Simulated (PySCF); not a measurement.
## CH5GaS: excited-state calculation

CH5GaS (GaH2(SMe)), computed with ADC(2)/ANO-RCC-VDZ, RHF, sfX2C (PySCF 2.14.0).

The geometry comes from this level: GFN2-xTB.

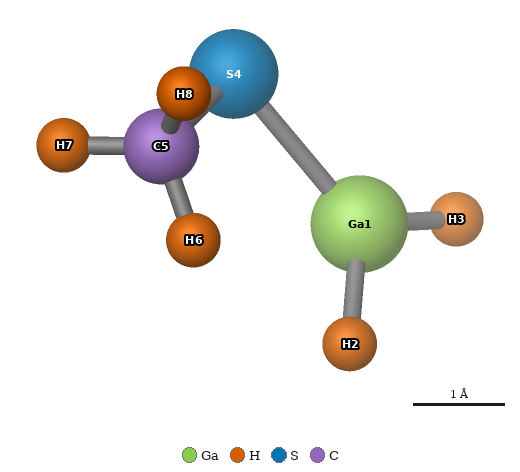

The structure as given in the input (ball-and-stick view, seen at a tilt; atoms are numbered from 1 in the order of the input). Sticks mark near contacts. Bond lengths as drawn: C–H 1.09 to 1.10 Å, C–S 1.84 Å, Ga–H 1.57 to 1.58 Å and Ga–S 2.22 Å.

**The input (input.py)**
```python
# GaH2(SMe)
from pyscf import gto, scf, adc

molecule = gto.M(
    atom='''
Ga     0.798542     2.637718    -1.650581
H      3.271380     0.974966    -1.913934
H      0.775770     5.348114    -2.856378
S     -2.401766     0.921601     0.445786
C     -0.826302    -2.041792     1.358033
H      1.051103    -2.161903     0.494938
H     -1.998744    -3.598587     0.718247
H     -0.670002    -2.080097     3.403869
''',
    verbose=3,
    max_memory=1860,
    basis='ano-rcc-vdz',
    unit='bohr',
)

hf = scf.RHF(molecule)
hf = hf.x2c()
hf.conv_tol = 1e-10
hf.kernel()
if not hf.converged:
    hf = hf.newton().run(hf.mo_coeff, hf.mo_occ)

myadc = adc.ADC(hf, frozen=15)
myadc.method = 'adc(2)'

myadc.method_type = 'ee'
e, vec, osc, x = myadc.kernel(nroots=3)

roots = e * 27.211386
print('root  energy (eV)  strength')
for i, (w, f) in enumerate(zip(roots, osc), 1):
    print('%3d %10.4f %10.5f' % (i, w, f))
```

Hardware: 1 thread of Arm Neoverse V1, 24 GiB of memory available, shared host.

Command:
```bash
OMP_NUM_THREADS=1 python input.py
```

**What the program printed**
```
converged SCF energy = -2381.57557210066
MP2 correlation energy of reference state (a.u.) = -0.19115151
root  energy (eV)  strength
  1     4.7366    0.13844
  2     5.3937    0.00110
  3     6.1688    0.00016
```

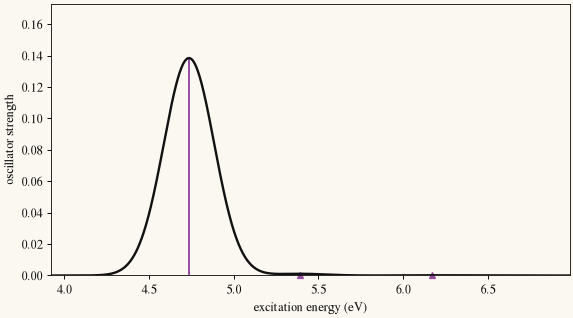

Computed excitations as sticks (degenerate states added up, dark ones marked on the axis), with a Gaussian envelope of 0.35 eV full width at half maximum, scaled to the tallest. Of the 3 states the lowest lies at 4.74 eV (f = 0.138); the strongest line is at 4.74 eV, or 262 nm (f = 0.138).

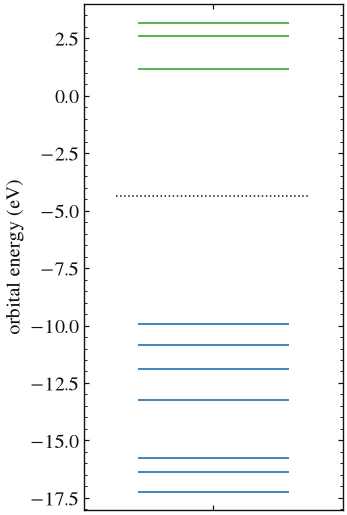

Orbital energies near the frontier (SCF reference); the dotted line parts filled from empty levels, and levels within 0.02 eV of each other stand side by side. Highest filled −9.91 eV, lowest empty 1.16 eV, 11.07 eV apart.

**Summary**

- outcome: converged
- SCF energy: −2381.575572 hartree
- correlation energy: −0.191152 hartree
- basis functions: 54
- HOMO of the SCF reference: −9.91 eV
- LUMO of the SCF reference: 1.16 eV
- lowest excitation: 4.74 eV
- wall time: 8.4 s
- peak memory: 0.21 GiB
